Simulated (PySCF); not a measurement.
# C3H5F2NSi (SMILES N#CC[SiH2]C(F)F): what the fields show

```xyz
12

N     3.5361    0.3110    0.1163
C     2.4713   -0.1261   -0.0115
C     1.1201   -0.6230   -0.1662
Si   -0.1851    0.7533   -0.0217
C    -1.8792   -0.1051   -0.3108
F    -1.7997   -0.8279   -1.4645
F    -2.8539    0.8265   -0.4559
H     1.0029   -1.0972   -1.1546
H     0.9226   -1.3980    0.5929
H    -0.1596    1.3679    1.3341
H     0.0155    1.7693   -1.0882
H    -2.1913   -0.7985    0.4935
```

Geometry: PBE0-D3(BJ)/def2-SVP.

Theory: PySCF, WP04/pcSseg-1, SCF density, gas phase, non-relativistic.

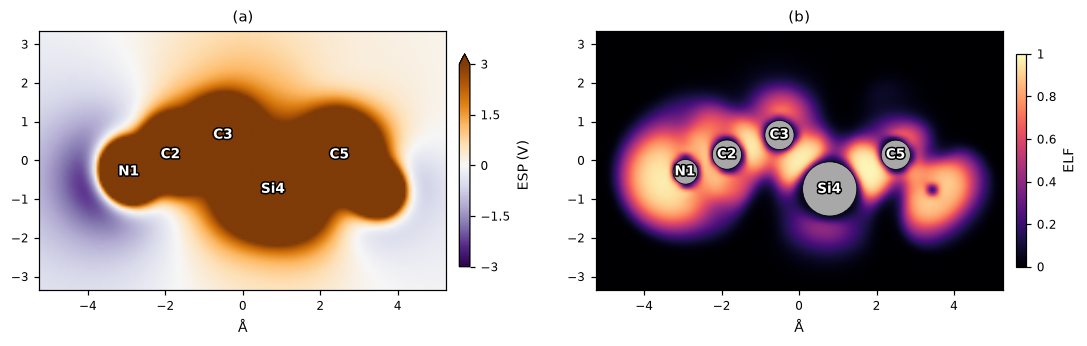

Figure 1. (a) molecular electrostatic potential; (b) electron localisation function on the plane of atoms C2, C3 and Si4. Grey discs cover the atomic cores in the ELF map.

Interpret the plot.

Atoms in the plane: N, C and Si.
C–N (1.16 Å): the ELF peaks at about 0.85 between the atoms (a short, multiple covalent bond).
C–C (1.45 Å): the ELF peaks at about 0.95 between the atoms; localised, covalent bonding.
C–Si (1.90 Å): the ELF peaks at about 0.95 between the atoms; a covalent bond.
The ELF also peaks beside F7 and N1, away from the bonds: lone-pair regions.
In this plane, outside the dense part of the molecule, the potential is most negative (−2.3 V) near N1.

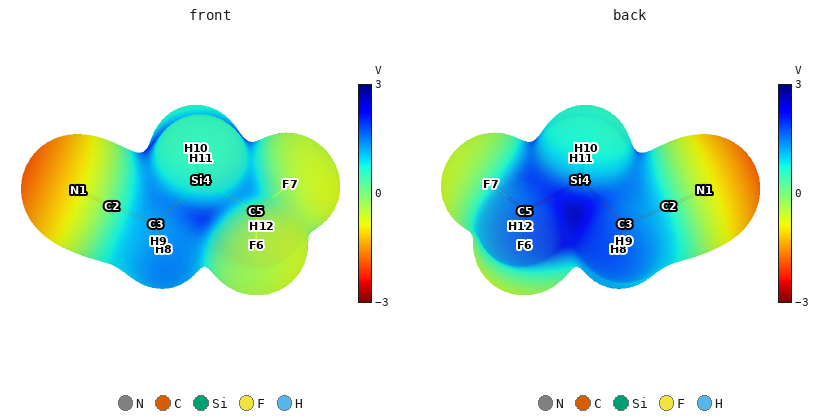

Figure 2. The electrostatic potential painted on the density surface at 0.002 e/bohr³, seen from the front and from behind; the colour scale runs from red (negative) to blue (positive).

Which sites attract a positive test charge, and which a negative one?

A positive charge is drawn to the negative regions and a negative charge to the positive ones. The most negative region (about −1.8 V) lies over N1, the most positive (about +2.5 V) over Si4. N1 is a likely acceptor of a hydrogen bond.

Run time: the WP04/pcSseg-1 NMR shielding run behind this (12 atoms in its input) needed 38 s on one thread of AMD EPYC, with a peak memory of 0.77 GiB. The host was shared with other jobs.
